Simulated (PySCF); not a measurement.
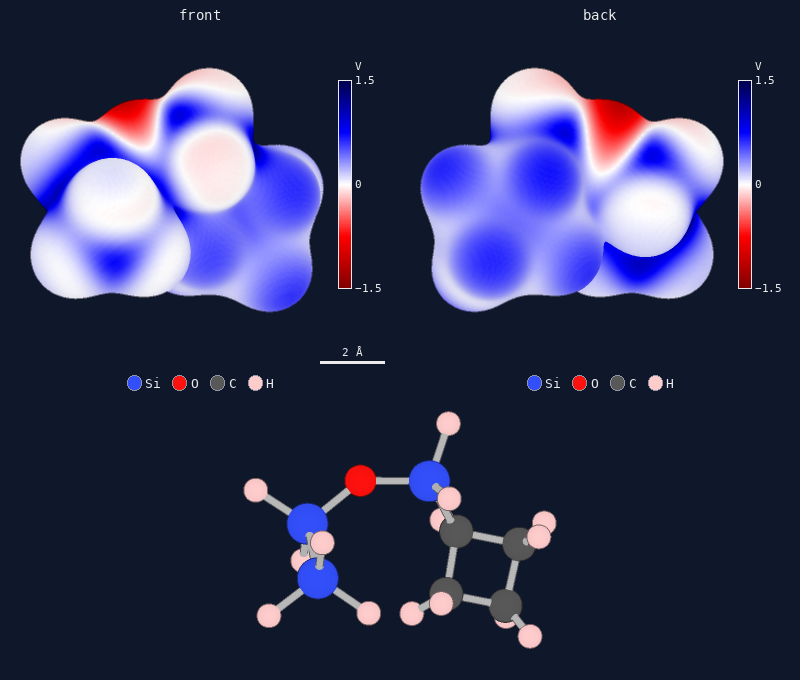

C₄H₁₄OSi₃ (SMILES [SiH3][SiH2]O[SiH2]C1CCC1). The molecular electrostatic potential painted on the density surface at 0.002 e/bohr³, seen from the front and from behind; the colour scale runs from red (negative) to blue (positive). The bare structure is drawn below in the same view.

Geometry: PBE0-D3(BJ)/def2-SVP.

These are results of PBE0/pcSseg-1, SCF density, gas phase, non-relativistic in PySCF 2.14.0, not measurements.

```
atom    x (Å)    y (Å)    z (Å)
  Si   3.0874   0.9273  -1.0731
  Si   2.1591  -1.2263  -1.2407
   O   1.4204  -1.6628   0.1829
  Si   0.3279  -1.0701   1.2928
   C  -1.2802  -0.6169   0.4512
   C  -2.3655   0.1307   1.2704
   C  -2.6316   1.0232   0.0441
   C  -1.2762   0.5812  -0.5367
   H   4.0834   0.9881   0.0412
   H   2.0198   1.9422  -0.8081
   H   3.7749   1.2863  -2.3535
   H   1.1719  -1.2498  -2.3678
   H   3.2287  -2.2239  -1.5396
   H   0.1392  -2.1139   2.3420
   H   0.8937   0.1686   1.9215
   H  -1.7112  -1.5092  -0.0340
   H  -3.2007  -0.4666   1.6653
   H  -1.9329   0.7055   2.1066
   H  -2.7914   2.0987   0.2157
   H  -3.4704   0.6401  -0.5573
   H  -0.4774   1.3064  -0.3068
   H  -1.2255   0.3491  -1.6112
```

Which sites attract a positive test charge, and which a negative one?

Answer. A positive charge is drawn to the negative regions and a negative charge to the positive ones. The most negative region (about −1.1 V, or −25 kcal/mol for a unit charge) lies over O3, the most positive (about +1.2 V, or +28 kcal/mol for a unit charge) over Si2 and Si4. O3 is a likely acceptor of a hydrogen bond.

What dipole moment does the calculation give?

Answer. Its dipole moment is 1.32 D.

Timing: the PBE0/pcSseg-1 NMR shielding run behind this (22 atoms in its input) needed 1.7 min on one thread of Arm Neoverse N1, with a peak memory of 1.1 GiB. The host was shared with other jobs, which can slow a run.
